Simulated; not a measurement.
# RbReB2: what a guessed cell relaxes into, part 2 of 2

Aim: relax a trial structure of RbReB2 and see where it ends.

DFT PBE, scalar-relativistic, plane waves, PAW. The steps go on from the part before.

### 4 Spin check on a coarse mesh

input.yaml reads:

```yaml
crystal:
  lattice:
    - [3.3022065018, 0.0, 0.0]
    - [0.0, 3.3022065018, 0.0]
    - [0.0, 0.0, 6.2119284437]
  atoms:
    - { symbol: Rb, position: [0.5, 0.5, 0.0] }
    - { symbol: Re, position: [0.5, 0.5, 0.5], spin: 1.0 }
    - { symbol: B, position: [0.0, 0.0, 0.5] }
    - { symbol: B, position: [0.0, 0.0, 0.0] }
basis:
  ecutwfc: 420
kpoints:
  mp_grid: { grid: [6, 6, 4] }
hamiltonian:
  xc: pbe
scf:
  occupations: { method: gaussian, width: 0.1 }
  lower_state_search: "off"
output:
  forces: true
  stress: true
  eigenvalues: true
  populations: true
magnetization:
  spin_polarized: true
```

Started as:

```console
> dft run input.yaml --threads 1 --pin off --max-ram 2560MiB --backend cpu --events-out ev --progress --plain --runs-dir out
```

Output, cut to the lines that bear on the results:

```text
[...]
SCF converged after 20 iterations
Magnetization: -0.0000 μB (15.0000 up, 15.0000 down)
Absolute magnetization: 0.0000 μB (∫|ρ↑−ρ↓|, with the PAW one-centre terms)
Spin contamination: 0.0000 ħ² per cell (⟨S²⟩ above its minimum at these occupations)
Per-site moments (μB) at R_I (Å): [(-1.4849120442833147e-8, 0.9631927017491986), (4.992615647508753e-8, 0.9631927017491986), (-2.4567042652413627e-7, 0.9631927017491986), (-4.577926600838689e-7, 0.9631927017491986)]
Free energy (F): -14436.816726 eV
[...]
E sigma→0 (E₀):  -14436.812023 eV
Entropy (-TS):   -0.009406 eV (-2.351 meV/atom)
Fermi energy:    10.248670 eV
[...]
--- Forces (eV/Å), atoms counted from 1 ---
  atom   1  Rb    -0.00000000    -0.00000000    -0.00000000
  atom   2  Re     0.00000000    -0.00000000    -0.00000000
  atom   3  B      0.00000000     0.00000000     0.00000000
  atom   4  B     -0.00000000     0.00000000     0.00000000
[...]
--- Stress (GPa, compression-positive) ---
        0.025098      -0.000000      -0.000000
       -0.000000       0.025098       0.000000
        0.000000       0.000000       0.004446
  P = ⅓ Tr σ = 0.0182 GPa (0.182 kbar)
--- Band table (eV; the first three rows and the last of 60) ---
  k-point 0 ↑: bands = ["-69.5845", "-31.4903", "-31.4903", "-31.2216", "-17.2955", "-1.4228", "-1.0992", "-1.0992", "1.3509", "4.3574", "7.6762", "8.5427", "8.8827", "10.4113", "10.4475", "10.4475", "12.2152", "12.2152", "12.9592", "13.1516"]
[...]
--- Löwdin populations: 4 sites ---
  site symbol       q [e]    m [muB]
     0     Rb      7.8217    -0.0000
     1     Re     14.4890     0.0000
     2      B      3.6920    -0.0000
     3      B      3.7493    -0.0000
  spilling = 0.008264 (of n_electrons = 30.000000)
```

Run time: 17 s. Hardware: 1 thread of Arm Neoverse N1, shared host; peak memory 0.36 GiB.

Per atom:

```
atom  Löwdin electrons
 Rb1              7.82
 Re2             14.49
  B3              3.69
  B4              3.75
```

The Löwdin counts miss 0.25 of the 30 electrons, which the atomic orbitals do not span, so they are no charges.

The same cell is solved with trial moments on Re. The largest site moment that stays is 0.00 μB and the cell's total 0.00 μB. The workflow keeps spin only above 0.25 μB on a site, so the next run goes without spin.

### 5 Final relaxation

The end of the coarse run is made exact in the group found at a tolerance of 0.06 Å and reduced to its primitive cell.

input.yaml reads:

```yaml
crystal:
  lattice:
    - [3.3022065018, 0.0, 0.0]
    - [0.0, 3.3022065018, 0.0]
    - [0.0, 0.0, 6.2119284437]
  atoms:
    - { symbol: Rb, position: [0.5, 0.5, 0.0] }
    - { symbol: Re, position: [0.5, 0.5, 0.5] }
    - { symbol: B, position: [0.0, 0.0, 0.5] }
    - { symbol: B, position: [0.0, 0.0, 0.0] }
basis:
  ecutwfc: 420
kpoints:
  mp_grid: { grid: [14, 14, 8] }
hamiltonian:
  xc: pbe
scf:
  occupations: { method: gaussian, width: 0.1 }
output:
  forces: true
  stress: true
  eigenvalues: true
relax:
  adjacent_minimum: "off"
  f_tol: 0.01
  max_steps: 80
  cell: { stress_tol: 0.05 }
```

Started as:

```console
> dft run input.yaml --threads 1 --pin off --max-ram 2560MiB --backend cpu --events-out ev --progress --plain --runs-dir out
```

Output, cut to the lines that bear on the results:

```text
Warning: RAYON_NUM_THREADS=1 ignored (pool sized by the plan → 1); use --threads N
[...]
Pseudopotentials: kind: paw
Pseudopotential: Rb, paw, valence charge 9, recommended cutoff 420 eV (normal), Rb.paw
Pseudopotential: Re, paw, valence charge 15, recommended cutoff 420 eV (normal), Re.paw
Pseudopotential: B, paw, valence charge 3, recommended cutoff 420 eV (normal), B.paw
Functional definition: PBE
[...]
Crystal: 4 atoms, lattice volume = 67.738 Å³
Basis set: ecut = 420 eV, 1333 PW (Γ), exchange–correlation on 48×48×90 points (8 copies of the dense FFT grid, shifted against one another)
Bands: 19, of which v1, the nominal top of the filled ones, is band 15 counted from 1 (14 counted from 0)
Symmetry: 16 space group operations
Space group: P4/mmm (ITA 123), of the structure as read, at distance tolerance 4.1e-5 Å
k-points: 180 of 1568
[...]
--- Band table (eV; the first three rows and the last of 180) ---
  k-point 0: bands = ["-69.8877", "-31.7741", "-31.7741", "-31.5479", "-17.5430", "-1.6530", "-1.3273", "-1.3273", "1.0999", "4.1295", "7.3935", "8.3137", "8.6060", "10.1534", "10.1974", "10.1974", "12.0012", "12.0012", "12.6896"]
[...]
--- Relaxed structure (3 steps of the walk, 3 accepted, 1 SCFs on fresh bases) ---
  F+E_penalty+E_count = -14436.82949514 eV   max|allowed force component| = 2.194e-30 eV/Å   (the final SCF, on the basis selected at the relaxed cell)
  cell:  # Å, volume = 68.9503 Å³
    - [3.2939553199181115, -1.1701126566245778e-33, -5.1094919339273236e-33]
    - [-1.1701126566245778e-33, 3.2939553199181115, -6.240600835331082e-34]
    - [-9.318207118354593e-33, -1.173947353493492e-33, 6.354783194647741]
  atoms:
    - { symbol: Rb, position: [0.5, 0.5, -6.990222394369898e-36] }
    - { symbol: Re, position: [0.5, 0.5, 0.5] }
    - { symbol: B, position: [2.9275169605210994e-35, 6.47015421624893e-35, 0.5] }
    - { symbol: B, position: [-1.4694540385494928e-35, 5.194349159523788e-35, 7.020499481080793e-36] }
```

Wall time 90 s (1 thread of Arm Neoverse N1, shared host); peak memory 0.48 GiB.

The steps of the relaxation:

```csv
step,energy from step 1 (eV/cell),largest force component (eV/Å),pressure (GPa),volume (Å³)
1,0.0000,0.0000,0.18,67.74
2,-0.0047,0.0000,-0.24,69.15
3,-0.0049,0.0000,0.02,68.95
4,-0.0055,0.0000,0.03,68.95
```

Step 1 is the start. Step 4 repeats the geometry before it on a plane-wave basis chosen anew for that cell, so its energy need not be comparable with the rows above.

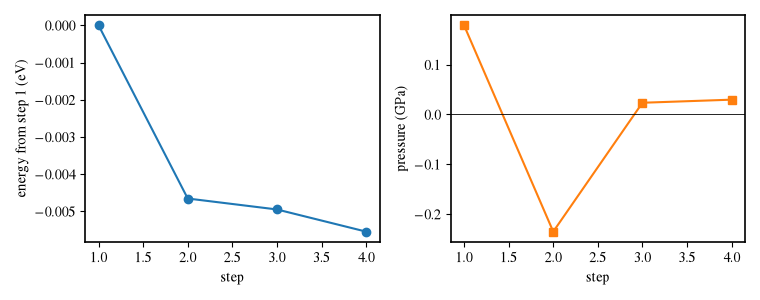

Energy and pressure along the relaxation.

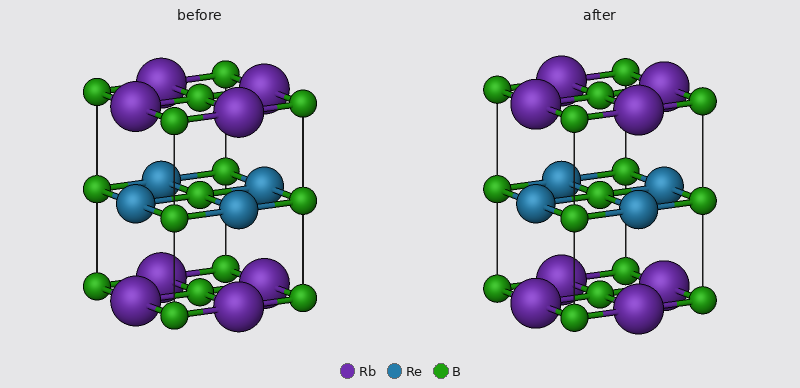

The structure before (left) and after (right) the relaxation, drawn at the same scale.

|  | before | after | change |
| --- | --- | --- | --- |
| a (Å) | 3.302 | 3.294 | -0.2 % |
| b (Å) | 3.302 | 3.294 | -0.2 % |
| c (Å) | 6.212 | 6.355 | +2.3 % |
| volume (Å³/atom) | 16.93 | 17.24 | +1.8 % |
| shortest distance (Å) | 2.335 | 2.329 | -0.2 % |
| space group (0.01 Å) | P4/mmm | P4/mmm | same |

Forces and stress were held to the start's 16 operations: a distortion of lower symmetry was not tested.

### 6 Variant: occupations.method methfessel_paxton, occupations.width 0.005

input.yaml reads:

```yaml
crystal:
  lattice:
    - [3.2939553199, 0.0, 0.0]
    - [0.0, 3.2939553199, 0.0]
    - [0.0, 0.0, 6.3547831946]
  atoms:
    - { symbol: Rb, position: [0.5, 0.5, 0.0] }
    - { symbol: Re, position: [0.5, 0.5, 0.5] }
    - { symbol: B, position: [0.0, 0.0, 0.5] }
    - { symbol: B, position: [0.0, 0.0, 0.0] }
basis:
  ecutwfc: 420
kpoints:
  mp_grid: { grid: [14, 14, 8] }
hamiltonian:
  xc: pbe
scf:
  occupations: { method: methfessel_paxton, width: 0.005 }
output:
  forces: true
  eigenvalues: true
  stress: true
```

Started as:

```console
> dft run input.yaml --threads 1 --pin off --max-ram 2560MiB --backend cpu --events-out ev --progress --plain --runs-dir out
```

Output, cut to the lines that bear on the results:

```text
Warning: RAYON_NUM_THREADS=1 ignored (pool sized by the plan → 1); use --threads N
[...]
Pseudopotentials: kind: paw
Pseudopotential: Rb, paw, valence charge 9, recommended cutoff 420 eV (normal), Rb.paw
Pseudopotential: Re, paw, valence charge 15, recommended cutoff 420 eV (normal), Re.paw
Pseudopotential: B, paw, valence charge 3, recommended cutoff 420 eV (normal), B.paw
Functional definition: PBE
[...]
Crystal: 4 atoms, lattice volume = 68.950 Å³
Basis set: ecut = 420 eV, 1373 PW (Γ), exchange–correlation on 48×48×90 points (8 copies of the dense FFT grid, shifted against one another)
Bands: 19, of which v1, the nominal top of the filled ones, is band 15 counted from 1 (14 counted from 0)
Symmetry: 16 space group operations
Space group: P4/mmm (ITA 123), of the structure as read, at distance tolerance 4.1e-5 Å
k-points: 180 of 1568
[...]
Free energy (F): -14436.820477 eV
[...]
E sigma→0 (E₀):  -14436.820476 eV
Entropy (-TS):   -0.000006 eV (-0.001 meV/atom)
Fermi energy:    10.001762 eV
[...]
--- Forces (eV/Å), atoms counted from 1 ---
  atom   1  Rb     0.00000000    -0.00000000     0.00000000
  atom   2  Re     0.00000000     0.00000000     0.00000000
  atom   3  B     -0.00000000     0.00000000     0.00000000
  atom   4  B     -0.00000000    -0.00000000     0.00000000
[...]
--- Stress (GPa, compression-positive) ---
        0.129931       0.000000       0.000000
        0.000000       0.129931       0.000000
        0.000000       0.000000      -0.113183
  P = ⅓ Tr σ = 0.0489 GPa (0.489 kbar)
--- Band table (eV; the first three rows and the last of 180) ---
  k-point 0: bands = ["-69.8842", "-31.7691", "-31.7691", "-31.5473", "-17.5503", "-1.6590", "-1.3351", "-1.3351", "1.1051", "4.1211", "7.3995", "8.3146", "8.6050", "10.1592", "10.2002", "10.2002", "12.0066", "12.0066", "12.6860"]
[...]
```

Wall time 28 s (1 thread of Arm Neoverse N1, shared host); peak memory 0.46 GiB.

```
    run     ending        energy change  pressure (GPa)  gap (eV)  force (eV/Å)  cycles  time
 step 5  converged                    0             0.0      0.00          0.00       -  90 s
variant  converged  -0.1 meV/atom (σ→0)             0.0      0.00          0.00      10  28 s
```

Changing the smearing hardly moves the energy: -0.1 meV/atom.

### 7 What came out

This closing draws on all 2 parts. Changes of volume or cell count from the first structure of part 1.

| quantity | value |
| --- | --- |
| symmetry at the end (tolerance 0.05 Å) | space group P4/mmm (No. 123) |
| conventional cell | a = 3.294 Å, b = 3.294 Å, c = 6.355 Å, α = 90.00°, β = 90.00°, γ = 90.00° |
| volume | 17.24 Å³/atom |
| energy over the elements | +2.61 eV/atom |
| gap on the mesh | none (metal) |

**Reading.** The symmetry goes from space group Cmmm (No. 65) to space group P4/mmm (No. 123), and the volume per atom shrinks by 8.4 % from the first guess. The formation energy is positive, so the separate elements lie lower. No finished test with a distortion of lower symmetry is shown, so the end may be a saddle point. Spin-orbit coupling is left out for Re. Other magnetic orders were not searched.
